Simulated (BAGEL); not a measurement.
# MnClO3 (SMILES [O]=[Mn](=[O])(=[O])[Cl]) at PBE0/6-31G(d) (density fitting with qzvpp-jkfit, spherical functions)

What is the energy change on altering one bond length of MnClO3 at PBE0/6-31G* (density fitting with qzvpp-jkfit, spherical functions)? 

The calculation is run with BAGEL 1.2.2.

8 further runs of the same task are left out: 8 that didn't finish. Runs told in other sessions of the task aren't counted.

## 1. Starting point

MnClO3 has 5 atoms, charge 0, and is taken as a singlet. As SMILES, `[O]=[Mn](=[O])(=[O])[Cl]`. The shape is that of a PBE0-D4/def2-TZVP optimisation.

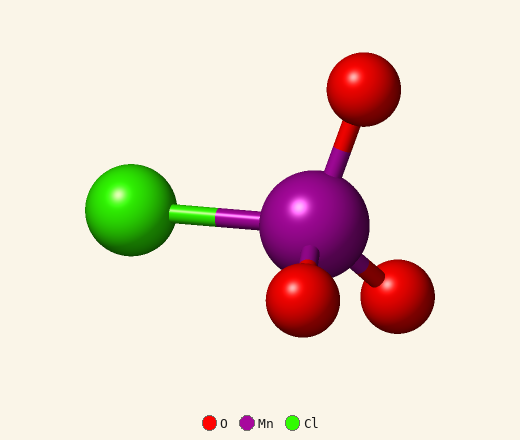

The structure, seen from a chosen angle (oxygen red, manganese purple, chlorine green).

## 2. The energy at PBE0/6-31G(d) (density fitting with qzvpp-jkfit, spherical functions)

The input, calc.json:

```json
{ "bagel" : [

{
  "title" : "molecule",
  "basis" : "6-31gs.json",
  "df_basis" : "qzvpp-jkfit",
  "angstrom" : true,
  "geometry" : [
    { "atom" : "O", "xyz" : [   -0.552170,   -0.393040,    1.439090 ] },
    { "atom" : "Mn", "xyz" : [   -0.001390,   -0.140740,    0.020900 ] },
    { "atom" : "O", "xyz" : [    1.449920,   -0.643810,   -0.116550 ] },
    { "atom" : "O", "xyz" : [   -0.915550,   -0.759800,   -1.055840 ] },
    { "atom" : "Cl", "xyz" : [    0.019200,    1.937370,   -0.287600 ] }
  ]
},
{
  "title" : "ks",
  "xc_func" : "pbe0"
},
{
  "title" : "print",
  "file" : "orbitals.molden",
  "orbitals" : true
}

]}
```

The basis set 6-31G* is read from a file made from the Basis Set Exchange's data (not shown).

On the command line:

```
$ BAGEL_NUM_THREADS=1 BAGEL calc.json > calc.out
```

The log of the run:

```text
* using 1 threads per process

  ===============================================================
  ===============================================================

  *** Geometry ***

  { "atom" : "O", "xyz" : [     -1.043450,     -0.742738,      2.719486 ] },
  { "atom" : "Mn", "xyz" : [     -0.002627,     -0.265960,      0.039495 ] },
  { "atom" : "O", "xyz" : [      2.739952,     -1.216625,     -0.220248 ] },
  { "atom" : "O", "xyz" : [     -1.730139,     -1.435814,     -1.995248 ] },
  { "atom" : "Cl", "xyz" : [      0.036283,      3.661099,     -0.543485 ] },

  Number of auxiliary basis functions:      623

  Since a DF basis is specified, we compute 2- and 3-index integrals:
    o Being stored without compression. Storage requirement is 0.044 GB

  Number of basis functions:       94
  Number of electrons      :       66

    * METHOD: MOLECULE                             0.43

  *** Kohn-Sham DFT ***

    * Removing 10347 points whose weight is below 1.00e-10
    * Grid points: 64183

  === Nuclear Repulsion ===
   425.8430004408

       - DIIS with orbital gradients will be used.

  === KS iteration (pbe0 / 6-31gs.json) ===
      0      -1705.94161535          0.19935063           0.35
      1      -1735.47570695          0.19386618           0.32
      2      -1711.37731823          0.25011295           0.33
      3      -1810.26687651          0.14472616           0.34
      4      -1827.65807082          0.08915940           0.37
      5      -1828.77626729          0.11414007           0.33
      6      -1828.35363759          0.09034117           0.32
      7      -1823.79796478          0.10645850           0.33
      8      -1833.86238791          0.06238730           0.36
      9      -1828.80414028          0.10875032           0.38
     10      -1825.53659348          0.12647224           0.37
     11      -1830.26645294          0.10417145           0.35
     12      -1830.06491163          0.11440682           0.35
     13      -1821.60220518          0.12157650           0.35
     14      -1819.53805818          0.12446518           0.37
     15      -1830.64562536          0.07583165           0.38
     16      -1834.87044612          0.03726929           0.34
     17      -1830.90720391          0.10081176           0.35
     18      -1835.39718462          0.03991761           0.35
     19      -1834.92444003          0.04074462           0.35
     20      -1835.70957628          0.03232597           0.36
     21      -1835.75688765          0.02901252           0.35
     22      -1835.99532037          0.01254154           0.32
     23      -1836.03997648          0.00626961           0.31
     24      -1836.05345162          0.00290236           0.32
     25      -1836.05656955          0.00115835           0.35
     26      -1836.05723694          0.00093518           0.37
     27      -1836.05761905          0.00025101           0.32
     28      -1836.05746704          0.00063018           0.31
     29      -1836.05764308          0.00018830           0.32
     30      -1836.05765960          0.00002765           0.33
     31      -1836.05766024          0.00000512           0.36
     32      -1836.05766028          0.00000359           0.35
     33      -1836.05766024          0.00001005           0.33
     34      -1836.05766029          0.00000150           0.33
     35      -1836.05766029          0.00000261           0.34
     36      -1836.05766029          0.00000036           0.35
     37      -1836.05766029          0.00000031           0.35
     38      -1836.05766029          0.00000020           0.35
     39      -1836.05766029          0.00000006           0.33
     40      -1836.05766029          0.00000014           0.36
     41      -1836.05766029          0.00000003           0.38
     42      -1836.05766029          0.00000004           0.34
     43      -1836.05766029          0.00000001           0.34
     44      -1836.05766029          0.00000001           0.32
     45      -1836.05766029          0.00000000           0.32
    * SCF iteration converged.

    * Permanent dipole moment:
           (    0.000184,     0.019910,    -0.002967) a.u.

    * METHOD: KS                                  16.08

    * METHOD: PRINT                                0.01

  ===============================================================
```

Run time: 17 s. Hardware: 1 thread of Arm Neoverse V2, shared host; peak memory 0.35 GiB.

## 3. The distorted shape, same level

The input, job.json:

```json
{ "bagel": [

{
  "title": "molecule",
  "basis": "6-31gs.json",
  "df_basis": "qzvpp-jkfit",
  "angstrom": "true",
  "geometry": [
    { "atom": "O", "xyz": [   -0.717398,   -0.468727,    1.864532 ] },
    { "atom": "Mn", "xyz": [   -0.001390,   -0.140740,    0.020900 ] },
    { "atom": "O", "xyz": [    1.449920,   -0.643810,   -0.116550 ] },
    { "atom": "O", "xyz": [   -0.915550,   -0.759800,   -1.055840 ] },
    { "atom": "Cl", "xyz": [    0.019200,    1.937370,   -0.287600 ] }
  ]
},
{
  "title": "ks",
  "xc_func": "pbe0"
},
{
  "title": "print",
  "file": "orbitals.molden",
  "orbitals": "true"
}

]}
```

The basis set 6-31G* is read from a file made from the Basis Set Exchange's data (not shown).

On the command line:

```
$ BAGEL_NUM_THREADS=1 BAGEL job.json > job.out
```

The log of the run:

```text
* using 1 threads per process

  ===============================================================
  ===============================================================

  *** Geometry ***

  { "atom" : "O", "xyz" : [     -1.355686,     -0.885766,      3.523455 ] },
  { "atom" : "Mn", "xyz" : [     -0.002627,     -0.265960,      0.039495 ] },
  { "atom" : "O", "xyz" : [      2.739952,     -1.216625,     -0.220248 ] },
  { "atom" : "O", "xyz" : [     -1.730139,     -1.435814,     -1.995248 ] },
  { "atom" : "Cl", "xyz" : [      0.036283,      3.661099,     -0.543485 ] },

  Number of auxiliary basis functions:      623

  Since a DF basis is specified, we compute 2- and 3-index integrals:
    o Being stored without compression. Storage requirement is 0.044 GB

  Number of basis functions:       94
  Number of electrons      :       66

    * METHOD: MOLECULE                             0.43

  *** Kohn-Sham DFT ***

    * Removing 9810 points whose weight is below 1.00e-10
    * Grid points: 64720

  === Nuclear Repulsion ===
   403.8375690414

       - DIIS with orbital gradients will be used.

  === KS iteration (pbe0 / 6-31gs.json) ===
      0      -1695.95998764          0.17622292           0.37
      1      -1716.91866111          0.17710782           0.33
      2      -1701.91498964          0.24030783           0.34
      3      -1798.72002761          0.13723077           0.33
      4      -1819.95332856          0.14221858           0.36
      5      -1825.77138344          0.09120497           0.36
      6      -1834.17697247          0.06096137           0.35
      7      -1825.46903640          0.09003946           0.36
      8      -1835.05290321          0.05179209           0.37
      9      -1828.57690918          0.10582267           0.36
     10      -1826.38309579          0.10078251           0.34
     11      -1818.34186190          0.13091445           0.33
     12      -1820.70934802          0.13413666           0.33
     13      -1828.80732769          0.08384335           0.32
     14      -1816.09884096          0.15053269           0.33
     15      -1825.84347048          0.12129446           0.33
     16      -1823.90730376          0.13565590           0.34
     17      -1828.41797605          0.12137226           0.35
     18      -1824.86392089          0.13016784           0.34
     19      -1782.20820984          0.19048555           0.32
     20      -1824.99895710          0.10361096           0.32
     21      -1825.09680774          0.11466755           0.33
     22      -1830.83812433          0.09990800           0.36
     23      -1827.78190162          0.12341182           0.36
     24      -1834.43076650          0.05618489           0.33
     25      -1834.31635156          0.05806971           0.33
     26      -1827.53591224          0.09336120           0.33
[... 30 lines of this table left out ...]
     57      -1835.95682568          0.00000018           0.33
     58      -1835.95682568          0.00000018           0.31
     59      -1835.95682568          0.00000024           0.31
     60      -1835.95682568          0.00000011           0.33
     61      -1835.95682568          0.00000005           0.36
     62      -1835.95682568          0.00000009           0.35
     63      -1835.95682568          0.00000007           0.34
     64      -1835.95682568          0.00000010           0.34
     65      -1835.95682568          0.00000003           0.34
     66      -1835.95682568          0.00000015           0.34
     67      -1835.95682568          0.00000001           0.36
     68      -1835.95682568          0.00000002           0.35
     69      -1835.95682568          0.00000001           0.35
    * SCF iteration converged.

    * Permanent dipole moment:
           (   -0.185566,    -0.108475,     0.480664) a.u.

    * METHOD: KS                                  24.08

    * METHOD: PRINT                                0.01

  ===============================================================
```

Run time: 25 s. Hardware: 1 thread of Arm Neoverse V2, shared host; peak memory 0.35 GiB.

## 4. Outcome

At PBE0/6-31G* (density fitting with qzvpp-jkfit, spherical functions):

| quantity | value |
| --- | --- |
| first shape: total energy | -1836.05766 Eh |
| first shape: dipole moment | 0.05 D |
| first shape: HOMO energy | -9.88 eV |
| first shape: LUMO energy | -5.44 eV |
| first shape: HOMO–LUMO gap | 4.43 eV |
| distorted shape: total energy | -1835.95683 Eh |
| distorted shape: dipole moment | 1.34 D |
| distorted shape: HOMO energy | -9.21 eV |
| distorted shape: LUMO energy | -6.37 eV |
| distorted shape: HOMO–LUMO gap | 2.84 eV |
| energy change with the O1–Mn2 bond stretched from 1.542 to 2.005 Å | 2.744 eV |

What this shows: With the O1–Mn2 bond stretched from 1.542 to 2.005 Å the energy rises by 2.74 eV (265 kJ/mol). The first shape isn't relaxed at this level, so the change isn't measured from a minimum.
